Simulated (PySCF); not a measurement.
# C$_{5}$H$_{16}$O$_{2}$Si$_{2}$ (SMILES CC(C)(C)CO[SiH2]O[SiH3]): what the fields show

```tsv
atom	x (Å)	y (Å)	z (Å)
C	-3.0386	0.2579	0.8500
C	-1.6972	0.1712	0.1210
C	-1.6338	-1.1124	-0.7081
C	-1.5136	1.3862	-0.7893
C	-0.5669	0.1532	1.1643
O	0.6796	0.1007	0.5395
Si	2.0760	-0.4676	1.1001
O	3.0426	-0.3464	-0.1813
Si	4.4101	-0.1684	-1.0185
H	-3.0892	1.1589	1.4575
H	-3.8540	0.2817	0.1316
H	-3.1786	-0.6021	1.5009
H	-2.4184	-1.1175	-1.4612
H	-0.6705	-1.1852	-1.2054
H	-1.7605	-1.9848	-0.0703
H	-0.5275	1.3568	-1.2450
H	-2.2649	1.3919	-1.5757
H	-1.6027	2.3079	-0.2178
H	-0.6155	1.0598	1.7812
H	-0.6902	-0.7094	1.8305
H	2.6093	0.3507	2.1894
H	1.9898	-1.8812	1.4646
H	4.7010	1.2613	-1.1066
H	4.1337	-0.7615	-2.3244
H	5.4692	-0.8775	-0.2991
```

Geometry: GFN2-xTB.

The calculation used PBE0/pcSseg-1, SCF density, gas phase, non-relativistic in PySCF 2.14.0.

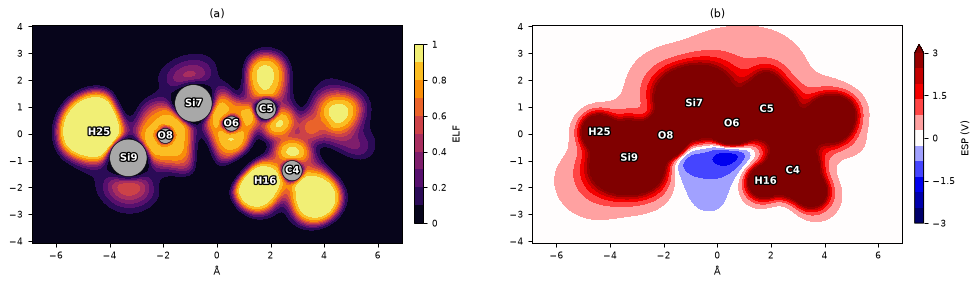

Figure 1. (a) electron localisation function; (b) molecular electrostatic potential on the plane of atoms C5, O6 and Si7. Grey discs cover the atomic cores in the ELF map.

Read the bonding off the picture.

- The section cuts through C, O, Si and H sites.
- C–O (1.40 Å): the ELF peaks at about 0.90 between the atoms; a polar covalent bond.
- Si–O (1.61 Å): the ELF peaks at about 0.85 between the atoms (a short, strongly polar bond).
- C–H (1.09 Å): the ELF climbs to about 1 towards the hydrogen, as it does in any bond to H (a covalent bond by its length).
- Si–H (1.46 Å): the ELF climbs to about 1 towards the hydrogen.
- The ELF also peaks beside O8 and O6, away from the bonds: lone-pair regions.
- In this plane, outside the dense part of the molecule, the potential is most negative (−1.7 V) near O6.

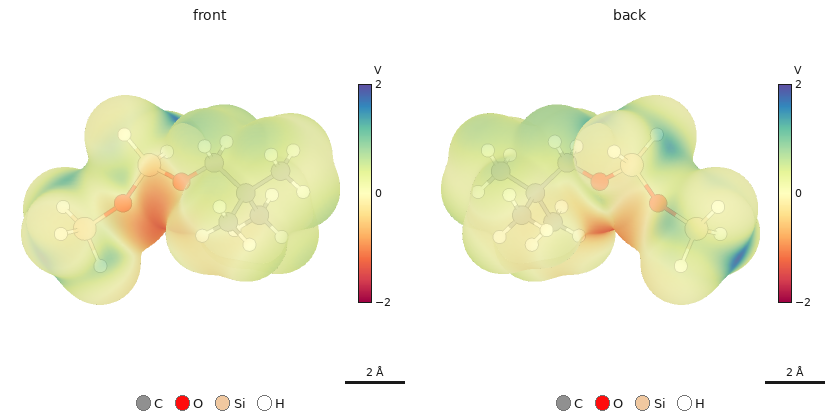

Figure 2. The molecular electrostatic potential painted on the density surface at 0.002 e/bohr³, seen from the front and from behind; red is negative and blue positive.

Which sites attract a positive test charge, and which a negative one?

A positive charge is drawn to the negative regions and a negative charge to the positive ones. The most negative region (about −1.2 V, or −28 kcal/mol for a unit charge) lies over O6, the most positive (about +1.6 V, or +37 kcal/mol for a unit charge) over Si7 and Si9. O6 is a likely acceptor of a hydrogen bond.

What dipole moment does the calculation give?

Its dipole moment is 0.87 D.

Cost: the PBE0/pcSseg-1 NMR shielding run behind this (25 atoms in its input) took 86 s of wall time on one thread of Arm Neoverse V1, with a peak memory of 1.2 GiB. The host was shared with other jobs, which can slow a run.
